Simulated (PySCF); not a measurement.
**C$_{6}$H$_{14}$B$_{2}$La (charge +1): density, localisation and related maps**

Input

```
mol = gto.M(atom='''
La     0.00000     0.00000    -0.96018
C      1.21959     0.70279     1.88607
C      0.00000     1.40515     1.88199
C     -1.21959     0.70279     1.88607
C     -1.21959    -0.70279     1.88607
C     -0.00000    -1.40515     1.88199
C      1.21959    -0.70279     1.88607
H      2.16642     1.24848     1.90980
H      0.00000     2.49857     1.91117
H     -2.16642     1.24848     1.90980
H     -2.16642    -1.24848     1.90980
H     -0.00000    -2.49857     1.91117
H      2.16642    -1.24848     1.90980
B      2.16850    -0.00000    -2.33075
H      3.15634    -0.00000    -3.01034
H      2.38775    -0.00000    -1.09611
H      1.41038    -0.99143    -2.53247
H      1.41038     0.99143    -2.53247
B     -2.16850     0.00000    -2.33075
H     -3.15634     0.00000    -3.01034
H     -2.38775     0.00000    -1.09611
H     -1.41038     0.99143    -2.53247
H     -1.41038    -0.99143    -2.53247''',
    basis={'La': 'lcecp-1-SVP', 'C': 'def2-SVP', 'H': 'def2-SVP', 'B': 'def2-SVP'},
    ecp={'La': 'lcecp-1-SVP'},
    charge=1, spin=0)
mf = dft.RKS(mol, xc='B3LYP')
mf.grids.atom_grid = (75, 302)  # f atoms: at least (60, 302), unpruned
mf = mf.density_fit()  # La AutoAux, C def2-universal-JKFIT, H def2-universal-JKFIT, B def2-universal-JKFIT
mf.conv_tol = 1e-09; mf.max_cycle = 55
mf.kernel(dm0)
```

Command:

```sh
OMP_NUM_THREADS=4 python run.py
```

Core potentials replace the inner electrons of La.

These are results of RKS B3LYP, La lcecp-1-SVP with ECP46, C def2-SVP, H def2-SVP, B def2-SVP; non-relativistic Hamiltonian with scalar-relativistic core potentials where named; density fitting (PySCF 2.14.0), not measurements.

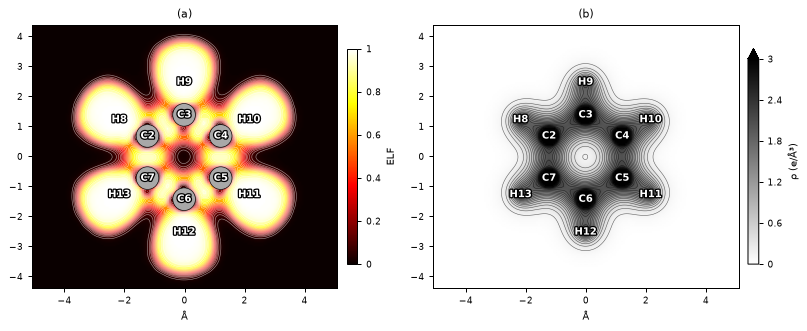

Figure 1. (a) electron localisation function; (b) electron density on the plane of atoms C7, C6 and H12. Grey discs cover the atomic cores in the ELF map.

### What does the map show?

The section cuts through C and H sites. C–C (1.41 Å): ρ is about 2 e/Å³ halfway; the ELF peaks at about 0.95 between the atoms (a covalent bond). C–H (1.09 Å): ρ at the midpoint is about 2 e/Å³; the ELF climbs to about 1 towards the hydrogen, as it does in any bond to H (an ordinary covalent bond to hydrogen).

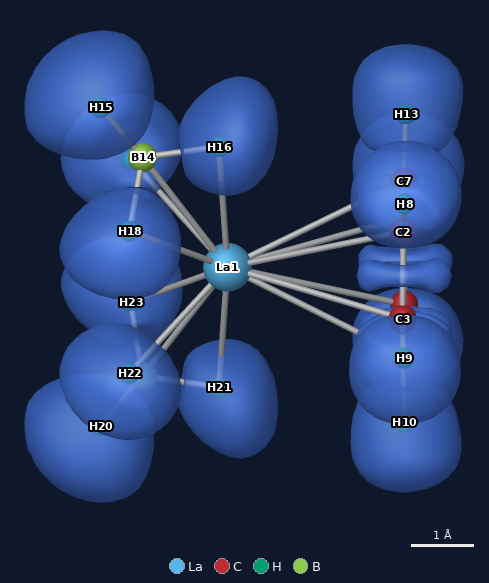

Figure 2. Isosurface of the ELF at 0.8 (blue), seen at an oblique angle. Core shells and regions of very low density are left out.

### Identify the bonds, lone pairs and shells in this picture.

The surface consists of six regions between bonded C–C atoms (shared pairs) and 14 regions around hydrogen nuclei.


 La–B (2.57 Å): the ELF is about 0.15 at the midpoint.

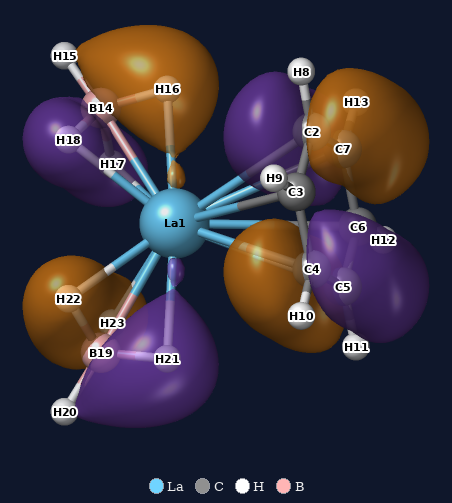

Figure 3. The HOMO−1 at ±0.06 Å⁻³ᐟ² (orange and purple are the two phases), seen at a tilt.

### What is the character of this orbital?

Its weight (Hirshfeld) is mainly on C2 (about 15 %), C4 (about 15 %), C5 (about 15 %), C7 (about 15 %), B19 (about 5 %) and B14 (about 5 %). Its energy is −12.59 eV.

Cost: a run of the PySCF calculation behind this (23 atoms in its input) took 16 s on 4 threads of Arm Neoverse V2. The host was shared with other jobs, which can slow a run.
